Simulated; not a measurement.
# PH (charge −1): geometry relaxation

PH, charge −1, multiplicity 2, computed with PBE0/def2-SVP, UKS.

The geometry comes from this level: PBE0-D4/def2-TZVP. Figures and captions count atoms from 1; the log counts them from 0 in places.

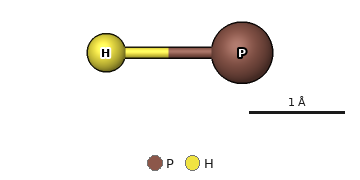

Fig. 1: The starting structure (ball-and-stick view, seen on its broad side).

Input file:
```yaml
crystal:
  periodic: [false, false, false]
  atoms:
    - {symbol: P, position_ang: [-0.000000, -0.000000, -0.014610]}
    - {symbol: H, position_ang: [0.000000, 0.000000, 1.413680]}
basis:
  gaussian: {orbitals: def2-SVP}
total_charge: -1
magnetization: {spin_polarized: true, initial_magnetization: 1}
hamiltonian: {xc: pbe0}
relax: {}
```

Machine: 1 thread of Arm Neoverse V1, 24 GiB of memory available, shared host.

Launched with:
```bash
dft run in.yaml --threads 1 --pin off --max-ram 3480MiB --events-out events.jsonl --progress --plain --runs-dir runs
```

What the program printed:
```
The last accepted step is kept in runs//last_step.txt (removed where the run ends without a failure and the disk answers)
Functional definition: PBE0
  name "PBE0"
  parameter a = 0.25
  parameter kappa = 0.804
  parameter beta = 0.06672455060314922
  exchange = (1 - a)*pbe_x(kappa = kappa, mu = beta*pi^2/3) + a*exact_x
  correlation = pbe_c(beta = beta)
225 factors; integrals over basis functions are off by at most 1.3e-4 eV
mean field evaluation 1: about -9296.3474 eV, gradient 4.9e0 eV
mean field evaluation 2: about -9296.4666 eV, gradient 2.5e0 eV
mean field evaluation 4: about -9296.5052 eV, gradient 1.1e-1 eV
mean field evaluation 8: about -9296.5053 eV, gradient 1.2e-3 eV
mean field -9296.50525841 eV, -341.6402668491 hartree, gradient 3.4e-5 eV, S^2 0.753559; 0 other end points of the search recorded, 0 dependent functions left out
the calculation of the forces begins
reference -9296.50527427 eV, -341.6402674319 hartree; 9, 8 occupied and 14, 15 virtual orbitals, 225 factors
relax step   1: F+E_penalty+E_count = -9296.50525841 eV  Δ(F+E_penalty+E_count) = +0.000e0 eV  max|allowed force component| = 5.571e-1 eV/Å  Δτ_max = 0.0000 Å  (23 SCF iters, accepted)
these checks for a lower state are left out or cut short: starts, cluster_reference, orbital_swaps, neighbouring_geometries, increment
225 factors; integrals over basis functions are off by at most 1.3e-4 eV
mean field evaluation 16: about -9296.5121 eV, gradient 4.9e-3 eV
mean field -9296.51211293 eV, -341.6405187479 hartree, gradient 2.3e-5 eV, S^2 0.753568; 0 other end points of the search recorded, 0 dependent functions left out
the calculation of the forces begins
reference -9296.51212885 eV, -341.6405193330 hartree; 9, 8 occupied and 14, 15 virtual orbitals, 225 factors
relax step   2: F+E_penalty+E_count = -9296.51211293 eV  Δ(F+E_penalty+E_count) = -6.855e-3 eV  max|allowed force component| = 2.081e-1 eV/Å  Δτ_max = 0.0090 Å  (22 SCF iters, accepted)
these checks for a lower state are left out or cut short: starts, cluster_reference, orbital_swaps, neighbouring_geometries, increment
225 factors; integrals over basis functions are off by at most 1.4e-4 eV
mean field -9296.51330572 eV, -341.6405625820 hartree, gradient 1.8e-5 eV, S^2 0.753574; 0 other end points of the search recorded, 0 dependent functions left out
the calculation of the forces begins
reference -9296.51332168 eV, -341.6405631685 hartree; 9, 8 occupied and 14, 15 virtual orbitals, 225 factors
relax step   3: F+E_penalty+E_count = -9296.51330572 eV  Δ(F+E_penalty+E_count) = -1.193e-3 eV  max|allowed force component| = 7.189e-3 eV/Å  Δτ_max = 0.0056 Å  (23 SCF iters, accepted)
225 factors; integrals over basis functions are off by at most 1.4e-4 eV
mean field evaluation 32: about -9296.5132 eV, gradient 1.3e-1 eV
```

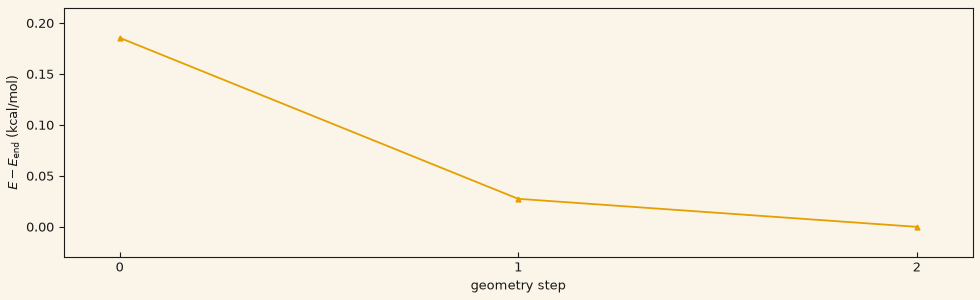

Fig. 2: Progress of the relaxation, step by step (the first geometry is step 0 here and step 1 in the log). The largest moves after the best rigid fit, 0.015 Å, are those of P1 and H2. Largest moves by element: P 0.015 Å, H 0.015 Å. Among the contacts that change: P1–H2 1.428 → 1.458 Å. The energy falls by 0.19 kcal/mol in 2 geometry steps. Largest force component: 0.56 eV/Å at the start, 0.0072 eV/Å at the end. (Atoms are counted from 1 in the order of the input.)

```
mean field -9296.51330572 eV, -341.6405625820 hartree, gradient 1.8e-5 eV, S^2 0.753574; 1 other end points of the search recorded, 0 dependent functions left out
the calculation of the forces begins
reference -9296.51332168 eV, -341.6405631685 hartree; 9, 8 occupied and 14, 15 virtual orbitals, 225 factors
Total energy: -9296.51332168 eV, -341.6405631685 hartree
Atom 0 at     0.000000    -0.000000    -0.029218 Å, force    -0.000000    -0.000000    -0.007189 eV/Å
Atom 1 at    -0.000000     0.000000     1.428288 Å, force     0.000000     0.000000     0.007189 eV/Å
Dipole moment:     0.000000     0.000000     0.063815 e Å
```

Trajectory as extended XYZ (Å, eV, eV/Å), 3 frames, from step=1 to step=3:
```
2
Properties=species:S:1:pos:R:3:forces:R:3 step=1 energy=-9296.50526
P     0.0000    0.0000   -0.0146    0.0000   0.0000  -0.5571
H     0.0000    0.0000    1.4137    0.0000   0.0000   0.5571
2
Properties=species:S:1:pos:R:3:forces:R:3 step=2 energy=-9296.51211
P     0.0000    0.0000   -0.0236    0.0000   0.0000  -0.2081
H     0.0000    0.0000    1.4227    0.0000   0.0000   0.2081
2
Properties=species:S:1:pos:R:3:forces:R:3 step=3 energy=-9296.51331
P     0.0000    0.0000   -0.0292    0.0000   0.0000  -0.0072
H     0.0000    0.0000    1.4283    0.0000   0.0000   0.0072
```

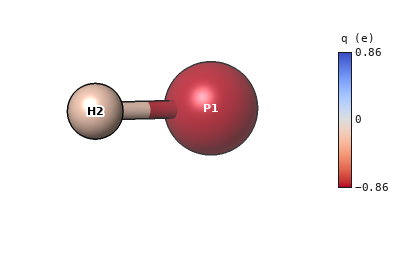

Fig. 3: Mulliken charges, as the colour of each atom (ball-and-stick view, seen at a tilt; atoms are numbered from 1 in the order of the input). By element: P −0.82 and H −0.18 e.

Key numbers:

| quantity | value |
| --- | --- |
| outcome | converged |
| total energy | −341.640563 hartree |
| basis functions | 23 |
| largest force | 0.007 eV/Å |
| ⟨S²⟩ | 0.754 |
| SCF solution under orbital rotations | stable |
| wall time | 1.5 s |
| peak memory | 0.083 GiB |
